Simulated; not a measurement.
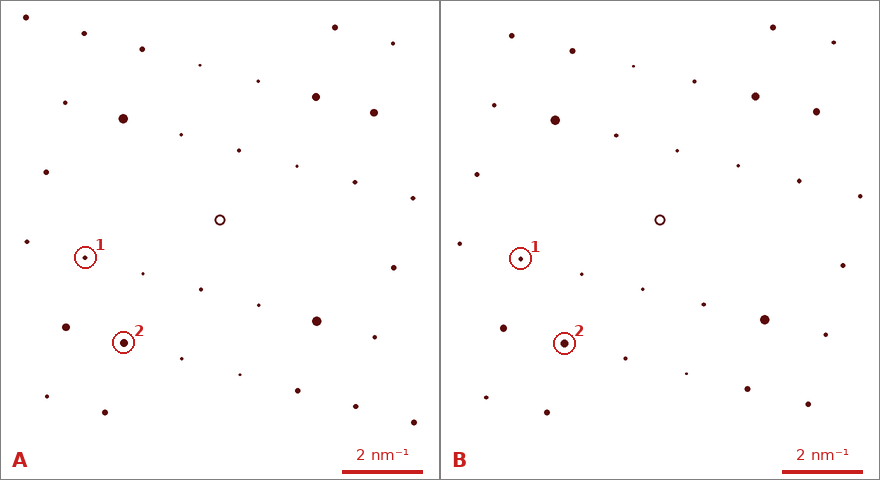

Kinematic electron diffraction patterns (300 kV, B = 0.5 Å², same scale) along [010] of the run's own cell, for the start and the end of one relaxation of Ca2B with DFT PBE, scalar-relativistic, plane waves, PAW. k mesh 6×6×6. The start is a generated model structure, and the relaxation ends in the nearest stationary point of its symmetry, not necessarily the ground state. Spot 1 is -1 0 -2 and spot 2 is -2 0 -1 in both.

Start structure:

```
CELL_PARAMETERS angstrom
6.37974 0.00000 0.00000
-3.18987 5.52501 0.00000
0.00000 0.00000 6.61899
ATOMIC_POSITIONS crystal
Ca 0.37376 0.29654 0.25908
Ca 0.70346 0.07722 0.92575
Ca 0.92278 0.62624 0.59241
Ca 0.29654 0.37376 0.74092
Ca 0.07722 0.70346 0.07425
Ca 0.62624 0.92278 0.40759
B 0.35177 0.00000 0.66667
B 0.00000 0.35177 0.33333
B 0.64823 0.64823 0.00000
```

Which pattern belongs to the start structure, and which to the relaxed one?

Answer. A is the start: its cell gives d(1) = 2.839 Å, d(2) = 2.549 Å and an angle of 36.4°. B is the relaxed structure, with d(1) = 2.752 Å (-3.1 %), d(2) = 2.550 Å (+0.0 %) and 36.6°.

Summarise the relaxation behind the change.

Answer. The volume changed by -2.7 % to 25.21 Å³ an atom; with the mean shift removed, the atoms moved by up to 0.10 Å relative to the cell; the space group stayed P3_221 (No. 154); the free energy fell by 2 meV an atom. Relaxed cell: a = 6.435 Å, b = 6.435 Å, c = 6.329 Å, α = 90.00°, β = 90.00°, γ = 120.00°.

Run time: the PBE cell relaxation behind this (9 atoms in its input) took 3 min on one thread of Intel Xeon Platinum 8488C (Sapphire Rapids), with a peak memory of 0.6 GiB. The command was `dft run input.yaml --threads 1 --pin off --max-ram 2560MiB --backend cpu --events-out ev --progress --plain --runs-dir out`. The host was shared with other jobs. The program was a development build.
